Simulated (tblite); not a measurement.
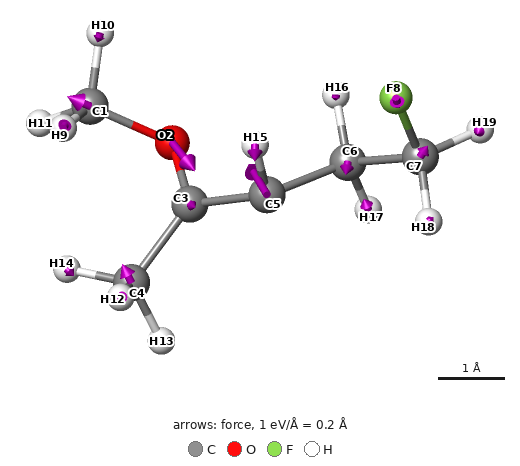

Starting geometry of C6H11FO (charge +1, multiplicity 2) with the computed forces as purple arrows. The picture is a ball-and-stick view, seen at a tilt.

All numbers below come from tblite, GFN2-xTB geometry optimisation, gas phase. 

Question: Is this structure relaxed? If not, where do the atoms go?

Answer: It isn't relaxed: the largest force vector, on C5, is 4.48 eV/Å. The final displacements have little in common with the starting forces (cosine between the two patterns 0.19). H15 moves most after the best rigid fit: 2.87 Å. By element the largest moves are H 2.87 Å, F 1.35 Å, C 1.12 Å, O 0.76 Å. Among the contacts that change: C3–C5 1.486 → 1.397 Å, O2–C3 1.390 → 1.306 Å, C5–C6 1.519 → 1.465 Å, C7–F8 1.408 → 1.359 Å. Bond angles that change, for instance: C1–O2–C3 107.8° → 122.0°, C6–C5–H15 105.3° → 119.0°, C3–C5–C6 111.5° → 122.6°. Among other motions, groups turn about C3–C4 by about 75°, O2–C3 by about 60°, C1–O2 by about 50°. After 186 geometry steps the energy has fallen by 60.9 kcal/mol. The run took 1.9 s on 1 thread of Arm Neoverse N1, with other jobs on the host.
